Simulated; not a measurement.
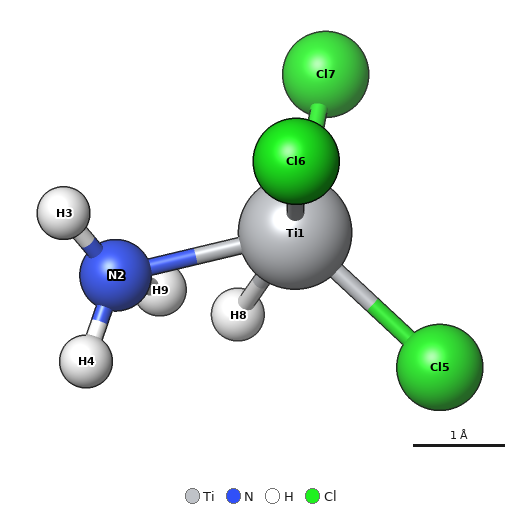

Figure 1. The starting structure (ball-and-stick view, seen at a tilt; atoms are numbered from 1 in the order of the input). Sticks mark near contacts. Bond lengths as drawn: Cl–Ti 2.19 to 2.23 Å, H–N 1.03 to 1.31 Å, H–Ti 1.90 Å and N–Ti 2.05 Å.

**Molecular dynamics, with input and output: TiNH₄Cl₃ (part 1 of 5)**

System: TiNH₄Cl₃.
Method: RKS PBE/def2-SVP.

It belongs to a series of runs on one base structure; here: dynamics from the highest image of the converged band. Figures and captions count atoms from 1; the log counts them from 0 in places.

What the program printed
```
Engine: dft, x86_64-unknown-linux-gnu
Functional definition: PBE
  parameter kappa = 0.804
  parameter beta = 0.06672455060314922
  exchange = pbe_x(kappa = kappa, mu = beta*pi^2/3)
  correlation = pbe_c(beta = beta)
1369 factors; their error is unknown
mean field evaluation 1: about -62196.3940 eV, gradient 6.1e1 eV
mean field evaluation 2: about -62115.9407 eV, gradient 1.6e2 eV
mean field evaluation 4: about -62164.1727 eV, gradient 1.5e2 eV
mean field evaluation 8: about -62204.2859 eV, gradient 6.7e-2 eV
mean field -62204.22227580 eV, -2285.9630050993 hartree, gradient 1.1e-5 eV, S^2 0.000000; 0 other end points of the search recorded, 0 dependent functions left out
the calculation of the forces begins
reference -62204.22237752 eV, -2285.9630088377 hartree; 42, 42 occupied and 77, 77 virtual orbitals, 1369 factors
md step     0: t =     0.00 fs  T =   100.0 K  F+E_penalty+E_count = -62204.22227580 eV  E_kin = 0.090482 eV  conserved = -62204.13179380 eV  (55 SCF iters)
these checks for a lower state are left out or cut short: starts, cluster_reference, orbital_swaps, neighbouring_geometries, increment
1369 factors; their error is unknown
mean field evaluation 16: about -62204.2205 eV, gradient 1.7e-1 eV
mean field -62204.22059012 eV, -2285.9629431517 hartree, gradient 1.6e-5 eV, S^2 0.000000; 0 other end points of the search recorded, 0 dependent functions left out
the calculation of the forces begins
reference -62204.22069184 eV, -2285.9629468899 hartree; 42, 42 occupied and 77, 77 virtual orbitals, 1369 factors
md step     1: t =     0.50 fs  T =    98.2 K  F+E_penalty+E_count = -62204.22059012 eV  E_kin = 0.088825 eV  conserved = -62204.13176518 eV  (34 SCF iters)
[... from here on the SCF iterations and repeated set-up lines of each step are left out, up to the last step ...]
md step     2: t =     1.00 fs  T =    93.8 K  F+E_penalty+E_count = -62204.21653620 eV  E_kin = 0.084850 eV  conserved = -62204.13168638 eV  (34 SCF iters)
md step     3: t =     1.50 fs  T =    88.1 K  F+E_penalty+E_count = -62204.21133958 eV  E_kin = 0.079750 eV  conserved = -62204.13158916 eV  (34 SCF iters)
md step     4: t =     2.00 fs  T =    82.9 K  F+E_penalty+E_count = -62204.20650212 eV  E_kin = 0.074985 eV  conserved = -62204.13151752 eV  (34 SCF iters)
md step     5: t =     2.50 fs  T =    79.2 K  F+E_penalty+E_count = -62204.20312739 eV  E_kin = 0.071623 eV  conserved = -62204.13150441 eV  (34 SCF iters)
md step     6: t =     3.00 fs  T =    77.2 K  F+E_penalty+E_count = -62204.20142222 eV  E_kin = 0.069871 eV  conserved = -62204.13155139 eV  (34 SCF iters)
md step     7: t =     3.50 fs  T =    76.3 K  F+E_penalty+E_count = -62204.20067022 eV  E_kin = 0.069041 eV  conserved = -62204.13162876 eV  (34 SCF iters)
md step     8: t =     4.00 fs  T =    75.1 K  F+E_penalty+E_count = -62204.19968262 eV  E_kin = 0.067989 eV  conserved = -62204.13169359 eV  (34 SCF iters)
md step     9: t =     4.50 fs  T =    72.6 K  F+E_penalty+E_count = -62204.19744795 eV  E_kin = 0.065733 eV  conserved = -62204.13171471 eV  (34 SCF iters)
md step    10: t =     5.00 fs  T =    68.4 K  F+E_penalty+E_count = -62204.19361894 eV  E_kin = 0.061934 eV  conserved = -62204.13168508 eV  (34 SCF iters)
md step    11: t =     5.50 fs  T =    63.0 K  F+E_penalty+E_count = -62204.18863535 eV  E_kin = 0.057016 eV  conserved = -62204.13161983 eV  (34 SCF iters)
md step    12: t =     6.00 fs  T =    57.4 K  F+E_penalty+E_count = -62204.18350172 eV  E_kin = 0.051956 eV  conserved = -62204.13154529 eV  (34 SCF iters)
md step    13: t =     6.50 fs  T =    52.9 K  F+E_penalty+E_count = -62204.17937944 eV  E_kin = 0.047892 eV  conserved = -62204.13148780 eV  (34 SCF iters)
md step    14: t =     7.00 fs  T =    50.5 K  F+E_penalty+E_count = -62204.17717077 eV  E_kin = 0.045705 eV  conserved = -62204.13146562 eV  (34 SCF iters)
md step    15: t =     7.50 fs  T =    50.6 K  F+E_penalty+E_count = -62204.17722493 eV  E_kin = 0.045740 eV  conserved = -62204.13148530 eV  (34 SCF iters)
md step    16: t =     8.00 fs  T =    52.7 K  F+E_penalty+E_count = -62204.17923245 eV  E_kin = 0.047692 eV  conserved = -62204.13154044 eV  (34 SCF iters)
md step    17: t =     8.50 fs  T =    56.1 K  F+E_penalty+E_count = -62204.18232888 eV  E_kin = 0.050716 eV  conserved = -62204.13161261 eV  (34 SCF iters)
md step    18: t =     9.00 fs  T =    59.4 K  F+E_penalty+E_count = -62204.18539055 eV  E_kin = 0.053715 eV  conserved = -62204.13167523 eV  (34 SCF iters)
md step    19: t =     9.50 fs  T =    61.6 K  F+E_penalty+E_count = -62204.18745873 eV  E_kin = 0.055758 eV  conserved = -62204.13170039 eV  (34 SCF iters)
md step    20: t =    10.00 fs  T =    62.4 K  F+E_penalty+E_count = -62204.18817257 eV  E_kin = 0.056502 eV  conserved = -62204.13167036 eV  (34 SCF iters)
md step    21: t =    10.50 fs  T =    62.4 K  F+E_penalty+E_count = -62204.18803491 eV  E_kin = 0.056446 eV  conserved = -62204.13158847 eV  (34 SCF iters)
md step    22: t =    11.00 fs  T =    62.8 K  F+E_penalty+E_count = -62204.18834607 eV  E_kin = 0.056863 eV  conserved = -62204.13148315 eV  (34 SCF iters)
md step    23: t =    11.50 fs  T =    65.6 K  F+E_penalty+E_count = -62204.19075751 eV  E_kin = 0.059360 eV  conserved = -62204.13139771 eV  (35 SCF iters)
md step    24: t =    12.00 fs  T =    72.1 K  F+E_penalty+E_count = -62204.19660966 eV  E_kin = 0.065242 eV  conserved = -62204.13136747 eV  (34 SCF iters)
md step    25: t =    12.50 fs  T =    82.9 K  F+E_penalty+E_count = -62204.20639017 eV  E_kin = 0.074989 eV  conserved = -62204.13140108 eV  (34 SCF iters)
md step    26: t =    13.00 fs  T =    97.4 K  F+E_penalty+E_count = -62204.21960782 eV  E_kin = 0.088132 eV  conserved = -62204.13147622 eV  (33 SCF iters)
md step    27: t =    13.50 fs  T =   114.5 K  F+E_penalty+E_count = -62204.23513331 eV  E_kin = 0.103577 eV  conserved = -62204.13155632 eV  (33 SCF iters)
md step    28: t =    14.00 fs  T =   132.8 K  F+E_penalty+E_count = -62204.25176808 eV  E_kin = 0.120156 eV  conserved = -62204.13161193 eV  (33 SCF iters)
md step    29: t =    14.50 fs  T =   151.5 K  F+E_penalty+E_count = -62204.26871396 eV  E_kin = 0.137081 eV  conserved = -62204.13163346 eV  (33 SCF iters)
md step    30: t =    15.00 fs  T =   170.3 K  F+E_penalty+E_count = -62204.28574972 eV  E_kin = 0.154122 eV  conserved = -62204.13162811 eV  (33 SCF iters)
md step    31: t =    15.50 fs  T =   189.6 K  F+E_penalty+E_count = -62204.30314423 eV  E_kin = 0.171537 eV  conserved = -62204.13160770 eV  (23 SCF iters)
md step    32: t =    16.00 fs  T =   209.9 K  F+E_penalty+E_count = -62204.32147843 eV  E_kin = 0.189900 eV  conserved = -62204.13157800 eV  (33 SCF iters)
md step    33: t =    16.50 fs  T =   232.1 K  F+E_penalty+E_count = -62204.34153500 eV  E_kin = 0.209999 eV  conserved = -62204.13153640 eV  (33 SCF iters)
md step    34: t =    17.00 fs  T =   257.3 K  F+E_penalty+E_count = -62204.36427967 eV  E_kin = 0.232796 eV  conserved = -62204.13148400 eV  (33 SCF iters)
md step    35: t =    17.50 fs  T =   286.6 K  F+E_penalty+E_count = -62204.39077682 eV  E_kin = 0.259336 eV  conserved = -62204.13144072 eV  (32 SCF iters)
md step    36: t =    18.00 fs  T =   320.9 K  F+E_penalty+E_count = -62204.42183810 eV  E_kin = 0.290392 eV  conserved = -62204.13144621 eV  (33 SCF iters)
md step    37: t =    18.50 fs  T =   360.2 K  F+E_penalty+E_count = -62204.45741936 eV  E_kin = 0.325886 eV  conserved = -62204.13153329 eV  (32 SCF iters)
md step    38: t =    19.00 fs  T =   402.8 K  F+E_penalty+E_count = -62204.49616630 eV  E_kin = 0.364476 eV  conserved = -62204.13169017 eV  (34 SCF iters)
md step    39: t =    19.50 fs  T =   446.3 K  F+E_penalty+E_count = -62204.53564011 eV  E_kin = 0.403788 eV  conserved = -62204.13185190 eV  (34 SCF iters)
md step    40: t =    20.00 fs  T =   487.8 K  F+E_penalty+E_count = -62204.57331718 eV  E_kin = 0.441377 eV  conserved = -62204.13193987 eV  (34 SCF iters)
md step    41: t =    20.50 fs  T =   525.9 K  F+E_penalty+E_count = -62204.60777913 eV  E_kin = 0.475863 eV  conserved = -62204.13191661 eV  (34 SCF iters)
md step    42: t =    21.00 fs  T =   560.9 K  F+E_penalty+E_count = -62204.63929408 eV  E_kin = 0.507486 eV  conserved = -62204.13180794 eV  (34 SCF iters)
md step    43: t =    21.50 fs  T =   594.3 K  F+E_penalty+E_count = -62204.66945106 eV  E_kin = 0.537771 eV  conserved = -62204.13168046 eV  (34 SCF iters)
md step    44: t =    22.00 fs  T =   628.4 K  F+E_penalty+E_count = -62204.70016602 eV  E_kin = 0.568567 eV  conserved = -62204.13159945 eV  (34 SCF iters)
md step    45: t =    22.50 fs  T =   664.3 K  F+E_penalty+E_count = -62204.73267971 eV  E_kin = 0.601080 eV  conserved = -62204.13159946 eV  (23 SCF iters)
md step    46: t =    23.00 fs  T =   702.1 K  F+E_penalty+E_count = -62204.76699787 eV  E_kin = 0.635316 eV  conserved = -62204.13168199 eV  (34 SCF iters)
md step    47: t =    23.50 fs  T =   740.5 K  F+E_penalty+E_count = -62204.80185516 eV  E_kin = 0.670031 eV  conserved = -62204.13182405 eV  (34 SCF iters)
md step    48: t =    24.00 fs  T =   777.1 K  F+E_penalty+E_count = -62204.83507989 eV  E_kin = 0.703095 eV  conserved = -62204.13198539 eV  (33 SCF iters)
md step    49: t =    24.50 fs  T =   809.2 K  F+E_penalty+E_count = -62204.86425735 eV  E_kin = 0.732150 eV  conserved = -62204.13210711 eV  (33 SCF iters)
md step    50: t =    25.00 fs  T =   835.0 K  F+E_penalty+E_count = -62204.88767715 eV  E_kin = 0.755559 eV  conserved = -62204.13211777 eV  (33 SCF iters)
md step    51: t =    25.50 fs  T =   854.8 K  F+E_penalty+E_count = -62204.90540414 eV  E_kin = 0.773431 eV  conserved = -62204.13197316 eV  (33 SCF iters)
md step    52: t =    26.00 fs  T =   871.0 K  F+E_penalty+E_count = -62204.91985922 eV  E_kin = 0.788143 eV  conserved = -62204.13171651 eV  (34 SCF iters)
md step    53: t =    26.50 fs  T =   888.1 K  F+E_penalty+E_count = -62204.93503765 eV  E_kin = 0.803537 eV  conserved = -62204.13150077 eV  (34 SCF iters)
md step    54: t =    27.00 fs  T =   909.2 K  F+E_penalty+E_count = -62204.95417773 eV  E_kin = 0.822684 eV  conserved = -62204.13149346 eV  (33 SCF iters)
md step    55: t =    27.50 fs  T =   934.5 K  F+E_penalty+E_count = -62204.97731824 eV  E_kin = 0.845595 eV  conserved = -62204.13172307 eV  (33 SCF iters)
md step    56: t =    28.00 fs  T =   960.3 K  F+E_penalty+E_count = -62205.00091600 eV  E_kin = 0.868875 eV  conserved = -62204.13204135 eV  (32 SCF iters)
md step    57: t =    28.50 fs  T =   981.2 K  F+E_penalty+E_count = -62205.02005960 eV  E_kin = 0.887812 eV  conserved = -62204.13224713 eV  (32 SCF iters)
md step    58: t =    29.00 fs  T =   993.8 K  F+E_penalty+E_count = -62205.03148477 eV  E_kin = 0.899247 eV  conserved = -62204.13223743 eV  (32 SCF iters)
md step    59: t =    29.50 fs  T =   998.2 K  F+E_penalty+E_count = -62205.03520899 eV  E_kin = 0.903166 eV  conserved = -62204.13204254 eV  (23 SCF iters)
md step    60: t =    30.00 fs  T =   997.3 K  F+E_penalty+E_count = -62205.03414174 eV  E_kin = 0.902367 eV  conserved = -62204.13177441 eV  (32 SCF iters)
md step    61: t =    30.50 fs  T =   995.6 K  F+E_penalty+E_count = -62205.03237721 eV  E_kin = 0.900817 eV  conserved = -62204.13155992 eV  (32 SCF iters)
md step    62: t =    31.00 fs  T =   996.6 K  F+E_penalty+E_count = -62205.03320391 eV  E_kin = 0.901711 eV  conserved = -62204.13149298 eV  (32 SCF iters)
md step    63: t =    31.50 fs  T =  1001.3 K  F+E_penalty+E_count = -62205.03762371 eV  E_kin = 0.906020 eV  conserved = -62204.13160386 eV  (32 SCF iters)
md step    64: t =    32.00 fs  T =  1008.0 K  F+E_penalty+E_count = -62205.04388403 eV  E_kin = 0.912039 eV  conserved = -62204.13184524 eV  (32 SCF iters)
md step    65: t =    32.50 fs  T =  1012.5 K  F+E_penalty+E_count = -62205.04824382 eV  E_kin = 0.916143 eV  conserved = -62204.13210062 eV  (32 SCF iters)
md step    66: t =    33.00 fs  T =  1010.8 K  F+E_penalty+E_count = -62205.04681214 eV  E_kin = 0.914588 eV  conserved = -62204.13222374 eV  (31 SCF iters)
md step    67: t =    33.50 fs  T =  1000.9 K  F+E_penalty+E_count = -62205.03777705 eV  E_kin = 0.905657 eV  conserved = -62204.13211990 eV  (32 SCF iters)
md step    68: t =    34.00 fs  T =   984.7 K  F+E_penalty+E_count = -62205.02278824 eV  E_kin = 0.890958 eV  conserved = -62204.13183055 eV  (32 SCF iters)
md step    69: t =    34.50 fs  T =   966.7 K  F+E_penalty+E_count = -62205.00625767 eV  E_kin = 0.874714 eV  conserved = -62204.13154356 eV  (32 SCF iters)
md step    70: t =    35.00 fs  T =   951.7 K  F+E_penalty+E_count = -62204.99255191 eV  E_kin = 0.861096 eV  conserved = -62204.13145609 eV  (32 SCF iters)
md step    71: t =    35.50 fs  T =   941.1 K  F+E_penalty+E_count = -62204.98308965 eV  E_kin = 0.851488 eV  conserved = -62204.13160132 eV  (32 SCF iters)
md step    72: t =    36.00 fs  T =   932.8 K  F+E_penalty+E_count = -62204.97584021 eV  E_kin = 0.844011 eV  conserved = -62204.13182919 eV  (32 SCF iters)
md step    73: t =    36.50 fs  T =   923.4 K  F+E_penalty+E_count = -62204.96748866 eV  E_kin = 0.835528 eV  conserved = -62204.13196075 eV  (32 SCF iters)
md step    74: t =    37.00 fs  T =   910.8 K  F+E_penalty+E_count = -62204.95607612 eV  E_kin = 0.824145 eV  conserved = -62204.13193102 eV  (42 SCF iters)
md step    75: t =    37.50 fs  T =   895.5 K  F+E_penalty+E_count = -62204.94206082 eV  E_kin = 0.810273 eV  conserved = -62204.13178792 eV  (32 SCF iters)
md step    76: t =    38.00 fs  T =   879.8 K  F+E_penalty+E_count = -62204.92765810 eV  E_kin = 0.796038 eV  conserved = -62204.13162027 eV  (32 SCF iters)
md step    77: t =    38.50 fs  T =   866.4 K  F+E_penalty+E_count = -62204.91547992 eV  E_kin = 0.783979 eV  conserved = -62204.13150057 eV  (32 SCF iters)
md step    78: t =    39.00 fs  T =   857.5 K  F+E_penalty+E_count = -62204.90737584 eV  E_kin = 0.775910 eV  conserved = -62204.13146538 eV  (32 SCF iters)
md step    79: t =    39.50 fs  T =   853.5 K  F+E_penalty+E_count = -62204.90381239 eV  E_kin = 0.772292 eV  conserved = -62204.13152086 eV  (32 SCF iters)
md step    80: t =    40.00 fs  T =   853.4 K  F+E_penalty+E_count = -62204.90378415 eV  E_kin = 0.772143 eV  conserved = -62204.13164134 eV  (32 SCF iters)
md step    81: t =    40.50 fs  T =   854.9 K  F+E_penalty+E_count = -62204.90526914 eV  E_kin = 0.773506 eV  conserved = -62204.13176348 eV  (33 SCF iters)
md step    82: t =    41.00 fs  T =   855.9 K  F+E_penalty+E_count = -62204.90627009 eV  E_kin = 0.774470 eV  conserved = -62204.13179965 eV  (32 SCF iters)
md step    83: t =    41.50 fs  T =   855.9 K  F+E_penalty+E_count = -62204.90616855 eV  E_kin = 0.774473 eV  conserved = -62204.13169506 eV  (31 SCF iters)
md step    84: t =    42.00 fs  T =   856.5 K  F+E_penalty+E_count = -62204.90648816 eV  E_kin = 0.774983 eV  conserved = -62204.13150502 eV  (32 SCF iters)
md step    85: t =    42.50 fs  T =   860.5 K  F+E_penalty+E_count = -62204.91000670 eV  E_kin = 0.778616 eV  conserved = -62204.13139114 eV  (32 SCF iters)
md step    86: t =    43.00 fs  T =   869.7 K  F+E_penalty+E_count = -62204.91840396 eV  E_kin = 0.786926 eV  conserved = -62204.13147749 eV  (32 SCF iters)
md step    87: t =    43.50 fs  T =   882.8 K  F+E_penalty+E_count = -62204.93049156 eV  E_kin = 0.798777 eV  conserved = -62204.13171423 eV  (32 SCF iters)
md step    88: t =    44.00 fs  T =   896.3 K  F+E_penalty+E_count = -62204.94293322 eV  E_kin = 0.811012 eV  conserved = -62204.13192138 eV  (32 SCF iters)
md step    89: t =    44.50 fs  T =   907.2 K  F+E_penalty+E_count = -62204.95284354 eV  E_kin = 0.820885 eV  conserved = -62204.13195844 eV  (32 SCF iters)
md step    90: t =    45.00 fs  T =   915.1 K  F+E_penalty+E_count = -62204.95985806 eV  E_kin = 0.828033 eV  conserved = -62204.13182461 eV  (32 SCF iters)
md step    91: t =    45.50 fs  T =   922.4 K  F+E_penalty+E_count = -62204.96618565 eV  E_kin = 0.834563 eV  conserved = -62204.13162238 eV  (33 SCF iters)
md step    92: t =    46.00 fs  T =   932.4 K  F+E_penalty+E_count = -62204.97507928 eV  E_kin = 0.843610 eV  conserved = -62204.13146942 eV  (32 SCF iters)
md step    93: t =    46.50 fs  T =   947.7 K  F+E_penalty+E_count = -62204.98898326 eV  E_kin = 0.857539 eV  conserved = -62204.13144427 eV  (32 SCF iters)
md step    94: t =    47.00 fs  T =   968.9 K  F+E_penalty+E_count = -62205.00827134 eV  E_kin = 0.876706 eV  conserved = -62204.13156528 eV  (31 SCF iters)
md step    95: t =    47.50 fs  T =   993.7 K  F+E_penalty+E_count = -62205.03094111 eV  E_kin = 0.899150 eV  conserved = -62204.13179127 eV  (32 SCF iters)
md step    96: t =    48.00 fs  T =  1018.2 K  F+E_penalty+E_count = -62205.05328328 eV  E_kin = 0.921253 eV  conserved = -62204.13202995 eV  (32 SCF iters)
md step    97: t =    48.50 fs  T =  1038.0 K  F+E_penalty+E_count = -62205.07137238 eV  E_kin = 0.939212 eV  conserved = -62204.13216068 eV  (32 SCF iters)
md step    98: t =    49.00 fs  T =  1050.9 K  F+E_penalty+E_count = -62205.08296744 eV  E_kin = 0.950880 eV  conserved = -62204.13208784 eV  (32 SCF iters)
md step    99: t =    49.50 fs  T =  1057.8 K  F+E_penalty+E_count = -62205.08895261 eV  E_kin = 0.957131 eV  conserved = -62204.13182184 eV  (32 SCF iters)
md step   100: t =    50.00 fs  T =  1062.8 K  F+E_penalty+E_count = -62205.09312624 eV  E_kin = 0.961603 eV  conserved = -62204.13152304 eV  (32 SCF iters)
md step   101: t =    50.50 fs  T =  1070.3 K  F+E_penalty+E_count = -62205.09979659 eV  E_kin = 0.968384 eV  conserved = -62204.13141223 eV  (41 SCF iters)
md step   102: t =    51.00 fs  T =  1081.9 K  F+E_penalty+E_count = -62205.11055078 eV  E_kin = 0.978968 eV  conserved = -62204.13158290 eV  (32 SCF iters)
md step   103: t =    51.50 fs  T =  1095.3 K  F+E_penalty+E_count = -62205.12291726 eV  E_kin = 0.991013 eV  conserved = -62204.13190463 eV  (32 SCF iters)
md step   104: t =    52.00 fs  T =  1105.3 K  F+E_penalty+E_count = -62205.13223808 eV  E_kin = 1.000089 eV  conserved = -62204.13214921 eV  (33 SCF iters)
md step   105: t =    52.50 fs  T =  1108.3 K  F+E_penalty+E_count = -62205.13500871 eV  E_kin = 1.002829 eV  conserved = -62204.13217933 eV  (32 SCF iters)
md step   106: t =    53.00 fs  T =  1104.0 K  F+E_penalty+E_count = -62205.13095267 eV  E_kin = 0.998937 eV  conserved = -62204.13201528 eV  (32 SCF iters)
md step   107: t =    53.50 fs  T =  1095.3 K  F+E_penalty+E_count = -62205.12278164 eV  E_kin = 0.991011 eV  conserved = -62204.13177037 eV  (33 SCF iters)
md step   108: t =    54.00 fs  T =  1086.3 K  F+E_penalty+E_count = -62205.11447656 eV  E_kin = 0.982910 eV  conserved = -62204.13156616 eV  (32 SCF iters)
md step   109: t =    54.50 fs  T =  1080.7 K  F+E_penalty+E_count = -62205.10936068 eV  E_kin = 0.977875 eV  conserved = -62204.13148522 eV  (32 SCF iters)
md step   110: t =    55.00 fs  T =  1080.0 K  F+E_penalty+E_count = -62205.10875907 eV  E_kin = 0.977204 eV  conserved = -62204.13155509 eV  (33 SCF iters)
md step   111: t =    55.50 fs  T =  1082.9 K  F+E_penalty+E_count = -62205.11155005 eV  E_kin = 0.979806 eV  conserved = -62204.13174397 eV  (32 SCF iters)
md step   112: t =    56.00 fs  T =  1086.1 K  F+E_penalty+E_count = -62205.11469236 eV  E_kin = 0.982730 eV  conserved = -62204.13196201 eV  (32 SCF iters)
md step   113: t =    56.50 fs  T =  1085.9 K  F+E_penalty+E_count = -62205.11467285 eV  E_kin = 0.982589 eV  conserved = -62204.13208363 eV  (32 SCF iters)
md step   114: t =    57.00 fs  T =  1080.3 K  F+E_penalty+E_count = -62205.10946401 eV  E_kin = 0.977453 eV  conserved = -62204.13201144 eV  (32 SCF iters)
md step   115: t =    57.50 fs  T =  1070.1 K  F+E_penalty+E_count = -62205.09997075 eV  E_kin = 0.968205 eV  conserved = -62204.13176571 eV  (32 SCF iters)
md step   116: t =    58.00 fs  T =  1058.9 K  F+E_penalty+E_count = -62205.08966969 eV  E_kin = 0.958156 eV  conserved = -62204.13151325 eV  (32 SCF iters)
md step   117: t =    58.50 fs  T =  1050.7 K  F+E_penalty+E_count = -62205.08214648 eV  E_kin = 0.950701 eV  conserved = -62204.13144589 eV  (32 SCF iters)
md step   118: t =    59.00 fs  T =  1046.3 K  F+E_penalty+E_count = -62205.07832615 eV  E_kin = 0.946726 eV  conserved = -62204.13160017 eV  (32 SCF iters)
md step   119: t =    59.50 fs  T =  1043.4 K  F+E_penalty+E_count = -62205.07594250 eV  E_kin = 0.944115 eV  conserved = -62204.13182795 eV  (32 SCF iters)
```

Run time: the PBE/def2-SVP dynamics run behind this (9 atoms in its input) took 5.4 min on 4 threads of Intel Xeon Platinum 8259CL (Skylake/Cascade Lake), with a peak memory of 0.24 GiB. The command was `dft run input.yaml --threads 4 --pin off --max-ram 5120MiB --backend cpu --events-out ev --progress --plain --runs-dir out`. The host was shared with other jobs. The program was a development build.
